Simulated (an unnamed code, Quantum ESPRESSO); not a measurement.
# Evanescent states of PbF2, fluorite type, lattice constant set to 5.909 Å, part 2 of 3

Wanted: the complex band structure of PbF2, fluorite type, lattice constant set to 5.909 Å, as for a tunnel barrier.

Quantum ESPRESSO 7.5; plane-wave DFT, LDA, GBRV ultrasoft pseudopotentials; cross-check by the unnamed code with PAW datasets.

So far. Step 2 (Ground state): The run needed 11 iterations to bring the estimated error under 1e-09 Ry.

## Step 3: Complex bands with pwcond.x

Level of this step: complex band structure by pwcond; plane-wave DFT, LDA, GBRV ultrasoft pseudopotentials (Quantum ESPRESSO).

ikind = 0 solves one period of the crystal for all kz, real and complex, at each energy and k across. ewind and epsproj trim the two-dimensional plane-wave basis; nz1 sets the subslabs.

Input file cbs.in:

```
&inputcond
  outdir = './out'
  prefixl = 'scf'
  band_file = 'cbs'
  ikind = 0
  ewind = 4.0
  epsproj = 1e-05
  nz1 = 7
  energy0 = 9.9
  denergy = -0.3
/
4
  0.00000000 0.00000000 1.00000000
  0.50000000 0.00000000 1.00000000
  0.50000000 0.50000000 1.00000000
  0.25000000 0.00000000 1.00000000
41
```

Command:

```console
$ OMP_NUM_THREADS=1 mpirun -n 2 pwcond.x -in cbs.in > cbs.out
```

What it wrote:

```text
[banner, memory and clock lines left out]
Program PWCOND v.7.5 starts

          URL

     ./out/scf.save/

     IMPORTANT: XC functional enforced from input :
     Exchange-correlation= PZ
                           (   1   1   0   0   0   0   0)
     Any further DFT definition will be discarded
     Please, verify this is what you really want

     Check: negative core charge=   -0.000010

     negative rho (up, down):  2.611E-02 0.000E+00
     Reading collected, re-writing distributed wavefunctions

===== INPUT FILE containing the left lead =====

     GEOMETRY:

     lattice parameter (alat)  =       7.8958  a.u.
     the volume                =     696.1592 (a.u.)^3
     the cross section         =      62.3442 (a.u.)^2
     l of the unit cell        =       1.4142 (alat)
     number of atoms/cell      =            6
     number of atomic types    =            2

     crystal axes: (cart. coord. in units of alat)
               a(1) = (  1.0000  0.0000  0.0000 )
               a(2) = (  0.0000  1.0000  0.0000 )
               a(3) = (  0.0000  0.0000  1.4142 )

   Cartesian axes

     site n.     atom                  positions (alat units)
          1        Pb     tau(  1)=(  0.0000  0.0000  1.4142  )
          2        F      tau(  2)=(  0.5000  0.0000  0.3536  )
          3        F      tau(  3)=(  0.0000  0.5000  0.3536  )
          4        Pb     tau(  4)=(  0.5000  0.5000  0.7071  )
          5        F      tau(  5)=(  0.5000  0.0000  1.0607  )
          6        F      tau(  6)=(  0.0000  0.5000  1.0607  )

     nr1s                      =           32
     nr2s                      =           32
     nr3s                      =           45
     nr1sx                     =           32
     nr2sx                     =           32
     nr3sx                     =           45
     nr1                       =           36
     nr2                       =           36
     nr3                       =           54
     nr1x                      =           36
     nr2x                      =           36
     nr3x                      =           54

 _______________________________
  Radii of nonlocal spheres:

     type       ibeta     ang. mom.          radius (alat units)
       Pb         1         0                    0.2943
       Pb         2         0                    0.2943
       Pb         3         1                    0.2943
       Pb         4         1                    0.2943
       Pb         5         2                    0.2943
       Pb         6         2                    0.2943
       F          1         0                    0.1788
       F          2         0                    0.1788
       F          3         1                    0.1788
       F          4         1                    0.1788
----- General information -----

----- Complex band structure calculation -----

     nrx                       =           32
     nry                       =           32
     nz1                       =            7

     energy0               =         9.9E+00
     denergy               =        -3.0E-01
     nenergy               =         41
     ecut2d                =         4.0E+01
     ewind                 =         4.0E+00
     epsproj               =         1.0E-05

     number of k_|| points=    4
                       cryst. coord.
        k(    1) = (   0.0000000   0.0000000), wk =   0.2500000
        k(    2) = (   0.5000000   0.0000000), wk =   0.2500000
        k(    3) = (   0.5000000   0.5000000), wk =   0.2500000
        k(    4) = (   0.2500000   0.0000000), wk =   0.2500000
----- Information about left lead -----

     nocros                   =           18
     noins                    =           50
     norb                     =           86
     norbf                    =           86
     nrz                      =           45

      iorb      type   ibeta   ang. mom.   m       position (alat)
        1        1       1        0        1   taunew(   1)=(  0.0000  0.0000  0.0000)
        2        1       2        0        1   taunew(   2)=(  0.0000  0.0000  0.0000)
        3        1       3        1        1   taunew(   3)=(  0.0000  0.0000  0.0000)
        4        1       3        1        2   taunew(   4)=(  0.0000  0.0000  0.0000)
        5        1       3        1        3   taunew(   5)=(  0.0000  0.0000  0.0000)
        6        1       4        1        1   taunew(   6)=(  0.0000  0.0000  0.0000)
        7        1       4        1        2   taunew(   7)=(  0.0000  0.0000  0.0000)
        8        1       4        1        3   taunew(   8)=(  0.0000  0.0000  0.0000)
        9        1       5        2        1   taunew(   9)=(  0.0000  0.0000  0.0000)
       10        1       5        2        2   taunew(  10)=(  0.0000  0.0000  0.0000)
       11        1       5        2        3   taunew(  11)=(  0.0000  0.0000  0.0000)
       12        1       5        2        4   taunew(  12)=(  0.0000  0.0000  0.0000)
       13        1       5        2        5   taunew(  13)=(  0.0000  0.0000  0.0000)
       14        1       6        2        1   taunew(  14)=(  0.0000  0.0000  0.0000)
       15        1       6        2        2   taunew(  15)=(  0.0000  0.0000  0.0000)
       16        1       6        2        3   taunew(  16)=(  0.0000  0.0000  0.0000)
       17        1       6        2        4   taunew(  17)=(  0.0000  0.0000  0.0000)
       18        1       6        2        5   taunew(  18)=(  0.0000  0.0000  0.0000)
       19        2       1        0        1   taunew(  19)=(  0.5000  0.0000  0.3536)
       20        2       2        0        1   taunew(  20)=(  0.5000  0.0000  0.3536)
       21        2       3        1        1   taunew(  21)=(  0.5000  0.0000  0.3536)
       22        2       3        1        2   taunew(  22)=(  0.5000  0.0000  0.3536)
       23        2       3        1        3   taunew(  23)=(  0.5000  0.0000  0.3536)
       24        2       4        1        1   taunew(  24)=(  0.5000  0.0000  0.3536)
       25        2       4        1        2   taunew(  25)=(  0.5000  0.0000  0.3536)
       26        2       4        1        3   taunew(  26)=(  0.5000  0.0000  0.3536)
       27        2       1        0        1   taunew(  27)=(  0.0000  0.5000  0.3536)
       28        2       2        0        1   taunew(  28)=(  0.0000  0.5000  0.3536)
       29        2       3        1        1   taunew(  29)=(  0.0000  0.5000  0.3536)
       30        2       3        1        2   taunew(  30)=(  0.0000  0.5000  0.3536)
       31        2       3        1        3   taunew(  31)=(  0.0000  0.5000  0.3536)
       32        2       4        1        1   taunew(  32)=(  0.0000  0.5000  0.3536)
       33        2       4        1        2   taunew(  33)=(  0.0000  0.5000  0.3536)
       34        2       4        1        3   taunew(  34)=(  0.0000  0.5000  0.3536)
       35        1       1        0        1   taunew(  35)=(  0.5000  0.5000  0.7071)
       36        1       2        0        1   taunew(  36)=(  0.5000  0.5000  0.7071)
       37        1       3        1        1   taunew(  37)=(  0.5000  0.5000  0.7071)
       38        1       3        1        2   taunew(  38)=(  0.5000  0.5000  0.7071)
       39        1       3        1        3   taunew(  39)=(  0.5000  0.5000  0.7071)
       40        1       4        1        1   taunew(  40)=(  0.5000  0.5000  0.7071)
       41        1       4        1        2   taunew(  41)=(  0.5000  0.5000  0.7071)
       42        1       4        1        3   taunew(  42)=(  0.5000  0.5000  0.7071)
       43        1       5        2        1   taunew(  43)=(  0.5000  0.5000  0.7071)
       44        1       5        2        2   taunew(  44)=(  0.5000  0.5000  0.7071)
       45        1       5        2        3   taunew(  45)=(  0.5000  0.5000  0.7071)
       46        1       5        2        4   taunew(  46)=(  0.5000  0.5000  0.7071)
       47        1       5        2        5   taunew(  47)=(  0.5000  0.5000  0.7071)
       48        1       6        2        1   taunew(  48)=(  0.5000  0.5000  0.7071)
       49        1       6        2        2   taunew(  49)=(  0.5000  0.5000  0.7071)
       50        1       6        2        3   taunew(  50)=(  0.5000  0.5000  0.7071)
       51        1       6        2        4   taunew(  51)=(  0.5000  0.5000  0.7071)
       52        1       6        2        5   taunew(  52)=(  0.5000  0.5000  0.7071)
       53        2       1        0        1   taunew(  53)=(  0.5000  0.0000  1.0607)
       54        2       2        0        1   taunew(  54)=(  0.5000  0.0000  1.0607)
       55        2       3        1        1   taunew(  55)=(  0.5000  0.0000  1.0607)
       56        2       3        1        2   taunew(  56)=(  0.5000  0.0000  1.0607)
       57        2       3        1        3   taunew(  57)=(  0.5000  0.0000  1.0607)
       58        2       4        1        1   taunew(  58)=(  0.5000  0.0000  1.0607)
       59        2       4        1        2   taunew(  59)=(  0.5000  0.0000  1.0607)
       60        2       4        1        3   taunew(  60)=(  0.5000  0.0000  1.0607)
       61        2       1        0        1   taunew(  61)=(  0.0000  0.5000  1.0607)
       62        2       2        0        1   taunew(  62)=(  0.0000  0.5000  1.0607)
       63        2       3        1        1   taunew(  63)=(  0.0000  0.5000  1.0607)
       64        2       3        1        2   taunew(  64)=(  0.0000  0.5000  1.0607)
       65        2       3        1        3   taunew(  65)=(  0.0000  0.5000  1.0607)
       66        2       4        1        1   taunew(  66)=(  0.0000  0.5000  1.0607)
       67        2       4        1        2   taunew(  67)=(  0.0000  0.5000  1.0607)
       68        2       4        1        3   taunew(  68)=(  0.0000  0.5000  1.0607)
       69        1       1        0        1   taunew(  69)=(  0.0000  0.0000  1.4142)
       70        1       2        0        1   taunew(  70)=(  0.0000  0.0000  1.4142)
       71        1       3        1        1   taunew(  71)=(  0.0000  0.0000  1.4142)
       72        1       3        1        2   taunew(  72)=(  0.0000  0.0000  1.4142)
       73        1       3        1        3   taunew(  73)=(  0.0000  0.0000  1.4142)
       74        1       4        1        1   taunew(  74)=(  0.0000  0.0000  1.4142)
       75        1       4        1        2   taunew(  75)=(  0.0000  0.0000  1.4142)
       76        1       4        1        3   taunew(  76)=(  0.0000  0.0000  1.4142)
       77        1       5        2        1   taunew(  77)=(  0.0000  0.0000  1.4142)
       78        1       5        2        2   taunew(  78)=(  0.0000  0.0000  1.4142)
       79        1       5        2        3   taunew(  79)=(  0.0000  0.0000  1.4142)
       80        1       5        2        4   taunew(  80)=(  0.0000  0.0000  1.4142)
       81        1       5        2        5   taunew(  81)=(  0.0000  0.0000  1.4142)
       82        1       6        2        1   taunew(  82)=(  0.0000  0.0000  1.4142)
       83        1       6        2        2   taunew(  83)=(  0.0000  0.0000  1.4142)
       84        1       6        2        3   taunew(  84)=(  0.0000  0.0000  1.4142)
       85        1       6        2        4   taunew(  85)=(  0.0000  0.0000  1.4142)
       86        1       6        2        5   taunew(  86)=(  0.0000  0.0000  1.4142)
 ngper, shell number =          193          29
 ngper, n2d =          193         193
---  E-Ef =    9.9000000  k =    0.0000000   0.0000000
---  ie =          1  ik =          1
 Nchannels of the left tip =            2
 Right moving states:
   k1(2pi/a)   k2(2pi/a)   E-Ef (eV)
   0.2181127   0.0000016   9.9000000
   0.3576218   0.0000000   9.9000000
 Left moving states:
   k1(2pi/a)   k2(2pi/a)   E-Ef (eV)
  -0.2181127   0.0000016   9.9000000
  -0.3576218   0.0000000   9.9000000

---  E-Ef =    9.6000000  k =    0.0000000   0.0000000
---  ie =          2  ik =          1
 Nchannels of the left tip =            1
 Right moving states:
   k1(2pi/a)   k2(2pi/a)   E-Ef (eV)
   0.3071972   0.0000000   9.6000000
 Left moving states:
   k1(2pi/a)   k2(2pi/a)   E-Ef (eV)
  -0.3071972   0.0000000   9.6000000
[... further energies and points left out ...]
---  E-Ef =   -1.8000000  k =    0.2500000   0.0000000
---  ie =         40  ik =          4
 Nchannels of the left tip =            2
 Right moving states:
   k1(2pi/a)   k2(2pi/a)   E-Ef (eV)
  -0.2740134   0.0000000  -1.8000000
  -0.2807524   0.0000000  -1.8000000
 Left moving states:
   k1(2pi/a)   k2(2pi/a)   E-Ef (eV)
   0.2740134   0.0000000  -1.8000000
   0.2807524   0.0000000  -1.8000000

---  E-Ef =   -2.1000000  k =    0.2500000   0.0000000
---  ie =         41  ik =          4
 Nchannels of the left tip =            3
 Right moving states:
   k1(2pi/a)   k2(2pi/a)   E-Ef (eV)
  -0.2493788   0.0000000  -2.1000000
   0.2520264   0.0000000  -2.1000000
  -0.4898338  -0.0000000  -2.1000000
 Left moving states:
   k1(2pi/a)   k2(2pi/a)   E-Ef (eV)
   0.2493788   0.0000000  -2.1000000
  -0.2520264   0.0000000  -2.1000000
   0.4898338  -0.0000000  -2.1000000

Note: The following floating-point exceptions are signalling: IEEE_UNDERFLOW_FLAG IEEE_DENORMAL
Note: The following floating-point exceptions are signalling: IEEE_UNDERFLOW_FLAG IEEE_DENORMAL
```

Read from the output:

```
peak of the smallest κ at the zone centre : 0.642 Å⁻¹
energy of the peak at the zone centre     : 1.2 eV
peak of the smallest κ at (1/2, 0)        : 0.765 Å⁻¹
peak of the smallest κ at (1/2, 1/2)      : 0.438 Å⁻¹
peak of the smallest κ at (1/4, 0)        : 0.702 Å⁻¹
```

K across = (0, 0) in the cell's reciprocal vectors; values within 0.0025 1/Å of each other count once, columns are sorted by size at each energy, a dash where no further value was kept. Table of Im kz of the slowest decaying states by energy, zero at the highest filled level of the SCF mesh:

| energy (eV) | decay 1 (Å⁻¹) | decay 2 (Å⁻¹) | decay 3 (Å⁻¹) |
| --- | --- | --- | --- |
| -2.10 | 0.119 | 0.172 | 0.705 |
| -1.20 | 0.376 | 0.62 | 0.643 |
| -0.30 | 0.606 | 0.705 | 0.943 |
| 0.00 | 0.213 | 0.649 | 0.72 |
| 0.60 | 0.459 | 0.713 | 0.74 |
| 1.50 | 0.633 | 0.75 | 0.774 |
| 2.40 | 0.576 | 0.741 | 0.812 |
| 3.30 | 0.475 | 0.712 | 0.833 |
| 4.50 | 0.375 | 0.634 | 0.842 |
| 5.40 | 0.421 | 0.527 | 0.838 |
| 6.30 | 0.3 | 0.395 | 0.826 |
| 7.20 | 0.172 | 0.329 | 0.806 |
| 8.10 | 0.205 | 0.216 | 0.371 |
| 9.00 | 0.199 | 0.741 | 0.749 |
| 9.90 | 0.694 | 0.917 | 1.04 |

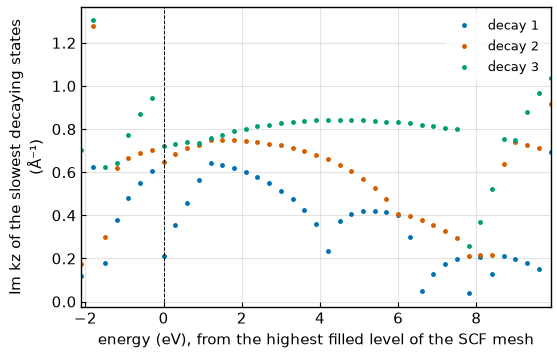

Im kz of the slowest decaying states, plotted against energy.

K across = (0, 0) in the cell's reciprocal vectors. Re kz of states that move upwards against energy, zero at the highest filled level of the SCF mesh:

| energy (eV) | channel 1 (Å⁻¹) | channel 2 (Å⁻¹) | channel 3 = channel 4 (Å⁻¹) |
| --- | --- | --- | --- |
| -2.10 | 0.512 | - | - |
| -1.50 | 0.336 | - | - |
| -0.60 | -0.372 | - | - |
| 0.00 | - | - | - |
| 0.60 | - | - | - |
| 1.50 | - | - | - |
| 2.10 | - | - | - |
| 2.70 | - | - | - |
| 3.60 | - | - | - |
| 4.20 | - | - | - |
| 5.10 | -0.456 | - | - |
| 5.70 | -0.301 | - | - |
| 6.30 | -0.153 | - | - |
| 7.20 | 0.499 | 0.499 | - |
| 7.80 | - | - | - |
| 8.40 | - | - | - |
| 9.30 | 0.270 | - | - |
| 9.90 | 0.232 | 0.380 | - |

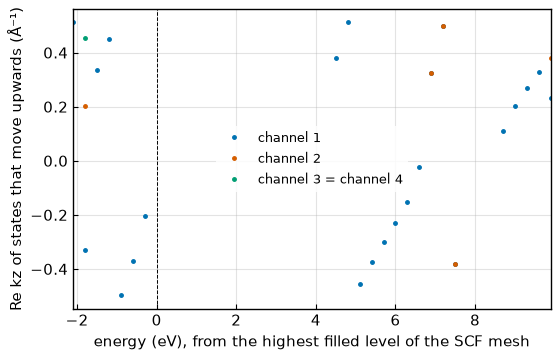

Re kz of states that move upwards against energy.

K across = (1/2, 0) in the cell's reciprocal vectors; values within 0.0025 1/Å of each other count once, columns are sorted by size at each energy, a dash where no further value was kept. Table of Im kz of the slowest decaying states by energy, zero at the highest filled level of the SCF mesh:

| energy (eV) | decay 1 (Å⁻¹) | decay 2 (Å⁻¹) | decay 3 (Å⁻¹) |
| --- | --- | --- | --- |
| -2.10 | 0.524 | 1.58 | 1.85 |
| -1.50 | 0.189 | 0.613 | 0.63 |
| -0.60 | 0.29 | 0.681 | 0.826 |
| 0.00 | 0.116 | 0.712 | 0.893 |
| 0.60 | 0.519 | 0.737 | 0.936 |
| 1.50 | 0.71 | 0.769 | 0.974 |
| 2.10 | 0.762 | 0.787 | 0.987 |
| 2.70 | 0.751 | 0.805 | 0.992 |
| 3.60 | 0.616 | 0.825 | 0.987 |
| 4.20 | 0.458 | 0.829 | 0.975 |
| 5.10 | 0.819 | 0.942 | 1.36 |
| 5.70 | 0.182 | 0.801 | 0.907 |
| 6.30 | 0.157 | 0.776 | 0.852 |
| 7.20 | 0.656 | 0.726 | 1.31 |
| 7.80 | 0.176 | 0.629 | 0.682 |
| 8.40 | 0.299 | 0.63 | 0.86 |
| 9.30 | 0.38 | 0.531 | 1.05 |
| 9.90 | 0.356 | 0.363 | 0.438 |

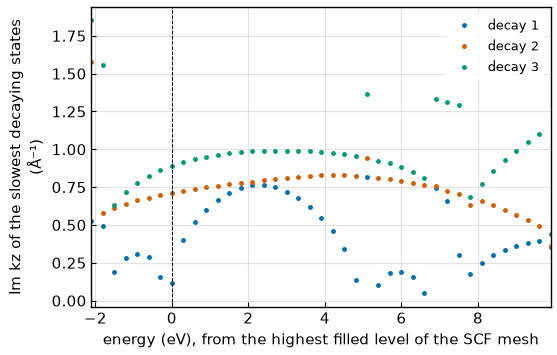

Im kz of the slowest decaying states against energy.

K across = (1/2, 1/2) in the cell's reciprocal vectors; values within 0.0025 1/Å of each other count once, columns are sorted by size at each energy, a dash where no further value was kept. Table of Im kz of the slowest decaying states by energy, zero at the highest filled level of the SCF mesh:

| energy (eV) | decay 1 (Å⁻¹) | decay 2 (Å⁻¹) | decay 3 (Å⁻¹) |
| --- | --- | --- | --- |
| -2.10 | 0.529 | 0.936 | 1.61 |
| -0.90 | 0.298 | 0.47 | 1.01 |
| 0.00 | 0.4 | 1.29 | 1.5 |
| 0.90 | 0.436 | 0.58 | 1.44 |
| 2.10 | 0.418 | 0.758 | 1.38 |
| 3.00 | 0.353 | 0.851 | 1.31 |
| 3.90 | 0.204 | 0.935 | 1.18 |
| 5.10 | 0.943 | 1.06 | 1.22 |
| 6.00 | 0.721 | 1.15 | 1.17 |
| 6.90 | 0.404 | 1.13 | 1.24 |
| 8.10 | 0.127 | 0.169 | 1.07 |
| 9.00 | 0.303 | 1.03 | 1.28 |

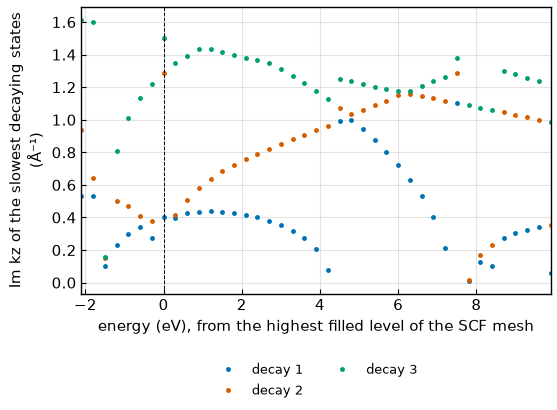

Im kz of the slowest decaying states against energy.

K across = (1/4, 0) in the cell's reciprocal vectors; values within 0.0025 1/Å of each other count once, columns are sorted by size at each energy, a dash where no further value was kept. Im kz of the slowest decaying states against energy, zero at the highest filled level of the SCF mesh:

| energy (eV) | decay 1 (Å⁻¹) | decay 2 (Å⁻¹) | decay 3 (Å⁻¹) |
| --- | --- | --- | --- |
| -2.10 | 0.102 | 0.557 | 0.601 |
| -0.90 | 0.419 | 0.658 | 0.69 |
| 0.00 | 0.181 | 0.47 | 0.706 |
| 0.90 | 0.641 | 0.735 | 0.768 |
| 2.10 | 0.698 | 0.748 | 0.771 |
| 3.00 | 0.64 | 0.744 | 0.774 |
| 3.90 | 0.517 | 0.731 | 0.759 |
| 5.10 | 0.668 | 0.701 | 0.734 |
| 6.00 | 0.218 | 0.248 | 0.535 |
| 6.90 | 0.028 | 0.104 | 0.602 |
| 8.10 | 0.423 | 0.446 | 0.491 |
| 9.00 | 0.245 | 0.573 | 0.633 |

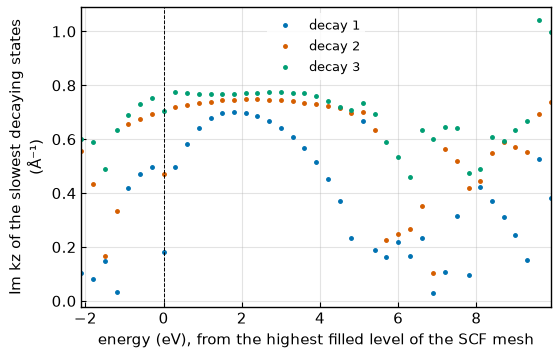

Im kz of the slowest decaying states against energy.

[end of part 2 of 3]

[Logs are printed without paths, hosts, clocks, repeated set-up lines and the standing remarks that a program may print on its own settings, such as how far it seeks lower states.]

[Hosts, paths, dates, database ids (printed as entryN), source tags and the programs' standing remarks are cut or masked in the printed files.]

[Maps of the electrostatic potential energy from the unnamed code leave out the sawtooth potential of an applied field or a dipole correction, so their vacuum need not be flat; planar profiles and work functions include it.]
